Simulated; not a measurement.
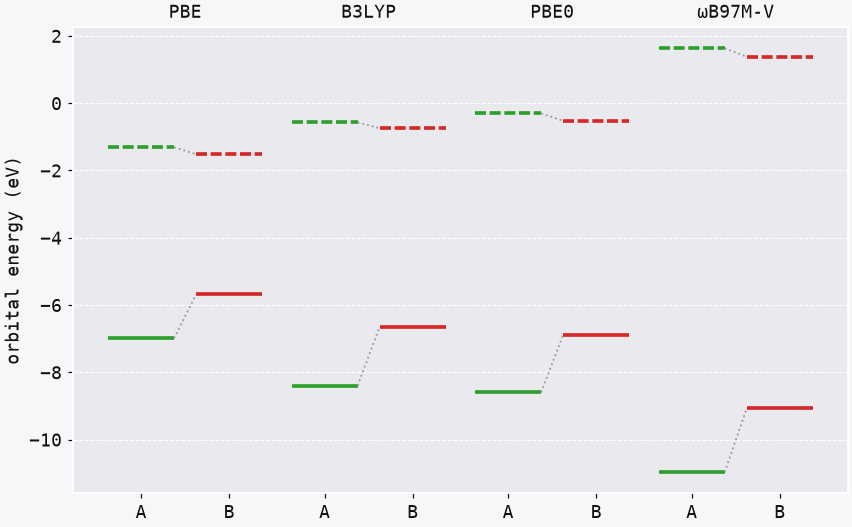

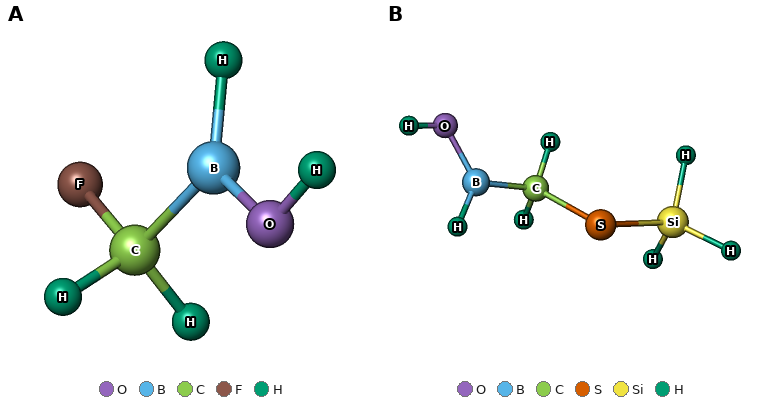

One change: A, CH₄BFO (SMILES OBCF), becomes B, CH₇BOSSi (SMILES OBCS[SiH3]). F on C is replaced by SiH₃S (bound through S). HOMO (solid) and LUMO (dashed) computed in def2-TZVPP at PBE0-D4/def2-TZVP geometries, both minima by their frequencies, gas phase. Empty levels above zero depend strongly on the basis.

> What does the change do to HOMO and LUMO?

PBE: the HOMO rises by 1.31 eV, the LUMO falls by 0.20 eV, and the separation goes from 5.68 to 4.16 eV. B3LYP: the HOMO rises by 1.75 eV, the LUMO falls by 0.17 eV, and the separation goes from 7.83 to 5.90 eV. PBE0: the HOMO rises by 1.71 eV, the LUMO falls by 0.22 eV, and the separation goes from 8.29 to 6.36 eV. ωB97M-V: the HOMO rises by 1.90 eV, the LUMO falls by 0.25 eV, and the separation goes from 12.60 to 10.46 eV.

> Do the functionals agree on the effect?

They agree on the direction for both levels; the HOMO shift lies between 1.31 and 1.90 eV and the LUMO shift between −0.25 and −0.17 eV, while the separations themselves differ by up to 6.9 eV between functionals.

Known limits of this run: one conformer of each flexible molecule.
